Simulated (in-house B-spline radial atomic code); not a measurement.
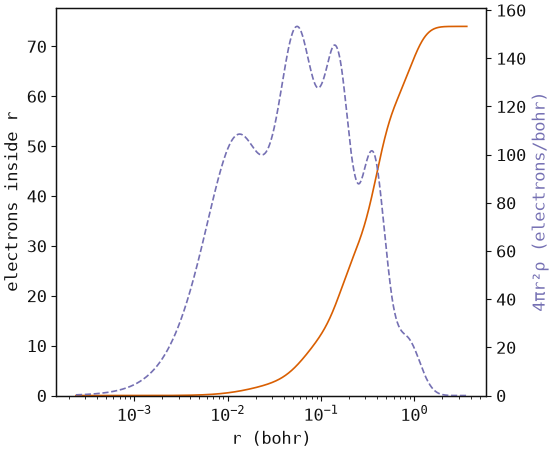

The polonium ion Po¹⁰⁺ in the configuration [Xe] 4f14 5d6 (high spin). Computed with an in-house B-spline radial code: non-relativistic LC-wPBE, spin-polarised, spherical density, exact exchange averaged over the configuration, point nucleus, basis-set limit.

The plot shows the number of electrons inside radius r (solid) and the radial density 4πr²ρ (dashed).

Read the plot.

Answer. The count levels off at 74 electrons. Half of them lie within 0.321 bohr, 90 % within 0.943 bohr and 99 % within 1.54 bohr. The radial density has minima at 0.023, 0.093 and 0.25 bohr, where the count stands at 1.9, 11.4 and 30.7; these part the shells that the density resolves.

Run time: the calculation behind this needed 2.1 s (wall time) on one thread (processor not recorded).
